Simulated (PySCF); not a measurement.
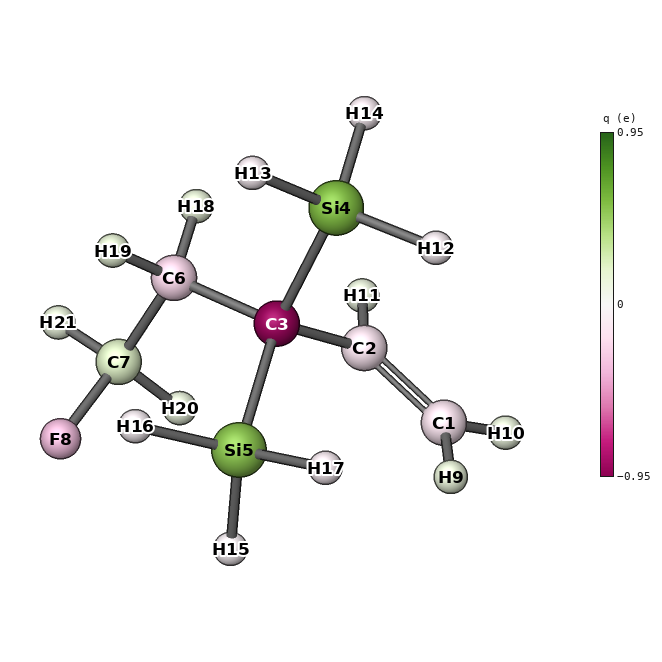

Atoms are coloured by their Mulliken charges. Computed geometry: GFN2-xTB optimisation. No frequency run is at hand to confirm it as a minimum. Method: PBE0/pcSseg-1, gas phase (PySCF 2.14.0).

Which atom carries the highest charge (most positive or least negative)?

Si4 (0.55 e).

And the lowest?

C3 (−0.90 e).

List the Mulliken charges.

```tsv
atom	value (e)
C1	−0.14
C2	−0.14
C3	−0.90
Si4	0.55
Si5	0.52
C6	−0.22
C7	0.21
F8	−0.34
H9	0.13
H10	0.12
H11	0.10
H12	−0.06
H13	−0.07
H14	−0.08
H15	−0.05
H16	−0.06
H17	−0.08
H18	0.13
H19	0.14
H20	0.12
H21	0.11
```

Mulliken values depend strongly on the basis set and can even reverse the polarity of a bond. The geometry is semi-empirical. Around Si such bond lengths and angles can be off by a tenth of an ångström or more and by several degrees, and values that hang on the shape move with them.

Cost: the PBE0/pcSseg-1 NMR shielding run behind this (21 atoms in its input) took 87 s on one thread of Arm Neoverse N1, with a peak memory of 0.89 GiB. The host was shared, so the time is rough.
